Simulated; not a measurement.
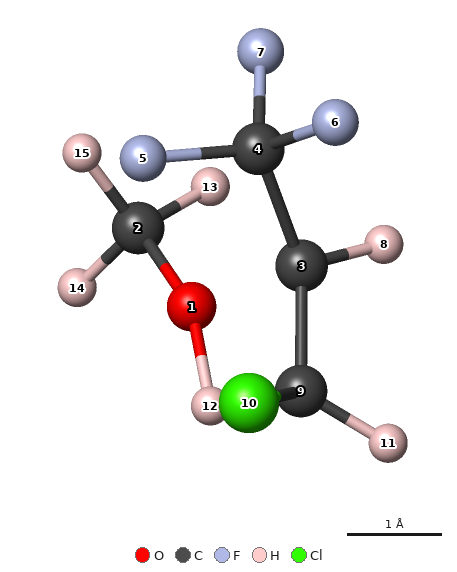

Starting structure of C4H6ClF3O (coarse preliminary run). A ball-and-stick model, seen from a free direction.

The reaction that was planned forms O1–H12 and breaks O1–C3, C9–H12 (atoms numbered from 1 in input order).

Method: RKS PBE0-D4/def2-SVP.

Input file:
```yaml
crystal:
  periodic: [false, false, false]
  atoms:
    - {symbol: O, position_ang: [0.003034, -0.818996, -0.700389]}
    - {symbol: C, position_ang: [0.556306, -0.431901, -1.946848]}
    - {symbol: C, position_ang: [0.254450, -0.052977, 0.725122]}
    - {symbol: C, position_ang: [-0.095576, 1.406915, 0.527621]}
    - {symbol: F, position_ang: [-1.265573, 1.577832, -0.066642]}
    - {symbol: F, position_ang: [-0.104860, 2.033625, 1.699610]}
    - {symbol: F, position_ang: [0.834976, 1.999271, -0.237964]}
    - {symbol: H, position_ang: [1.329226, -0.150916, 0.932554]}
    - {symbol: C, position_ang: [-0.635241, -1.002490, 1.451251]}
    - {symbol: Cl, position_ang: [-2.150578, -0.393428, 2.118354]}
    - {symbol: H, position_ang: [-0.118039, -1.614778, 2.197299]}
    - {symbol: H, position_ang: [-0.694658, -1.500103, 0.154444]}
    - {symbol: H, position_ang: [1.653645, -0.343369, -1.891160]}
    - {symbol: H, position_ang: [0.301957, -1.228424, -2.661030]}
    - {symbol: H, position_ang: [0.131132, 0.519639, -2.302221]}
basis:
  gaussian: {orbitals: def2-SVP}
hamiltonian: {xc: pbe0, dispersion: d4}
saddle:
  f_tol: 0.04
  max_steps: 70
  order_check: false
  mode_guess:
    - [-0.6916, -0.9930, -0.2112]
    - [0.0000, 0.0000, 0.0000]
    - [0.1535, 0.4677, 0.8704]
    - [0.0000, 0.0000, 0.0000]
    - [0.0000, 0.0000, 0.0000]
    - [0.0000, 0.0000, 0.0000]
    - [0.0000, 0.0000, 0.0000]
    - [0.0000, 0.0000, 0.0000]
    - [0.0427, 0.3579, 0.9328]
    - [0.0000, 0.0000, 0.0000]
    - [0.0000, 0.0000, 0.0000]
    - [0.4953, 0.1673, -1.5920]
    - [0.0000, 0.0000, 0.0000]
    - [0.0000, 0.0000, 0.0000]
    - [0.0000, 0.0000, 0.0000]
```

Q: Where does the saddle-point search end?

A: The atom that moves furthest after the best rigid fit is H15 (0.99 Å). By element the largest moves are H 0.99 Å, Cl 0.64 Å, O 0.50 Å, F 0.39 Å, C 0.23 Å. Some distances before and after: O1–C3 1.638 → 1.769 Å, O1–H12 1.297 → 1.185 Å, C9–H12 1.390 → 1.492 Å, C3–C9 1.490 → 1.423 Å. Among the angles between lasting bonds that change: C3–C9–H11 114.0° → 117.3°, C4–C3–C9 122.7° → 125.8°, O1–C2–H13 111.5° → 109.1°. Among other motions, groups turn about O1–C2 by about 75°. The search converged after 48 steps with a largest force component of 0.0095 eV/Å and a curvature of −24.62 eV/Å² along the mode that it followed. The run took about 210 s of wall time on a shared GPU.

Final geometry:

```xyz
15

O     0.4906   -0.9021   -0.6181
C     0.3243   -0.4441   -1.9468
C     0.3286   -0.0515    0.9242
C     0.1130    1.4005    0.5671
F    -0.9486    1.6076   -0.2018
F    -0.0314    2.1061    1.6859
F     1.1793    1.8856   -0.0820
H     1.3471   -0.2092    1.2916
C    -0.6606   -0.9393    1.4312
Cl   -2.3494   -0.4446    1.5076
H    -0.3784   -1.5766    2.2726
H    -0.3063   -1.4421    0.0723
H     1.0822    0.3235   -2.1600
H     0.4883   -1.2935   -2.6280
H    -0.6786   -0.0203   -2.1159
```

The end point in the same view:

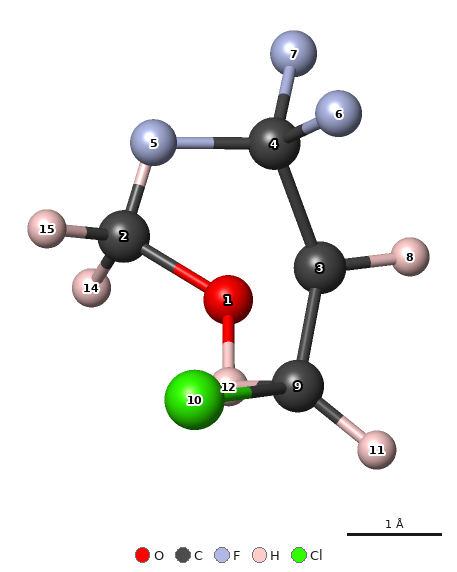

Hardware: one NVIDIA H100 GPU, with 2 threads (processor not recorded). The GPU was shared with other jobs. The program was a development build.
